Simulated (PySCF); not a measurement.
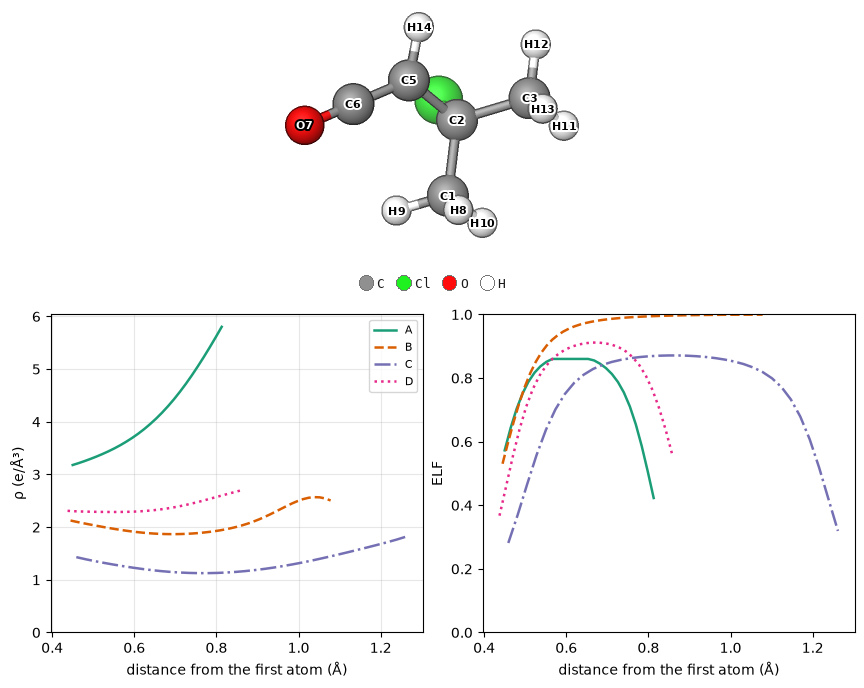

*C₅H₇ClO. Electron density and electron localisation function along straight lines between neighbouring atoms. The curves leave out the atomic cores. The structure is drawn too.*

Geometry: GFN2-xTB.

Level of theory: PBE0/pcSseg-1, SCF density, gas phase, non-relativistic (PySCF).

Input file:

```
{"job": {"kind": "nmr", "xc": "PBE0", "basis": "pcSseg-1"}, "charge": 0, "multiplicity": 1}
C     -0.030922    -1.210260     0.675965
C     -0.240903     0.230225     0.235406
C     -1.407062     0.366473    -0.730479
Cl    -0.678565     1.191994     1.735564
C      1.002928     0.832659    -0.340185
C      2.200988     0.379522    -0.143328
O      3.275401    -0.041726    -0.014883
H      0.231479    -1.821049    -0.186238
H      0.770730    -1.276598     1.408233
H     -0.941172    -1.604493     1.121621
H     -2.312822    -0.036753    -0.284711
H     -1.579590     1.409887    -0.981449
H     -1.188265    -0.183639    -1.643637
H      0.897095     1.763285    -0.874045
```

Launched as:

```sh
OMP_NUM_THREADS=1 python probes_run.py task.json out
```

Q: Which curve belongs to which contact (C–C, C–Cl, C–H and C–O)? The first atom named is at distance zero.

A: Curve A: C–O (1.16 Å): ρ at the midpoint is about 3.6 e/Å³; the ELF peaks at about 0.85 between the atoms; a short, multiple covalent bond. Curve B: C–H (1.08 Å): ρ at the midpoint is about 2 e/Å³; the ELF climbs to about 1 towards the hydrogen, as it does in any bond to H; an ordinary covalent bond to hydrogen. Curve C: C–Cl (1.83 Å): ρ at the midpoint is about 1.2 e/Å³; the ELF peaks at about 0.85 between the atoms: a covalent bond. Curve D: C–C (1.30 Å): ρ at the midpoint is about 2.3 e/Å³; the ELF peaks at about 0.90 between the atoms: a short, multiple covalent bond.

Time and hardware: the PBE0/pcSseg-1 NMR shielding run behind this (14 atoms in its input) took 22 s of wall time on one thread of Arm Neoverse V2, with a peak memory of 0.73 GiB. The host was shared with other jobs.
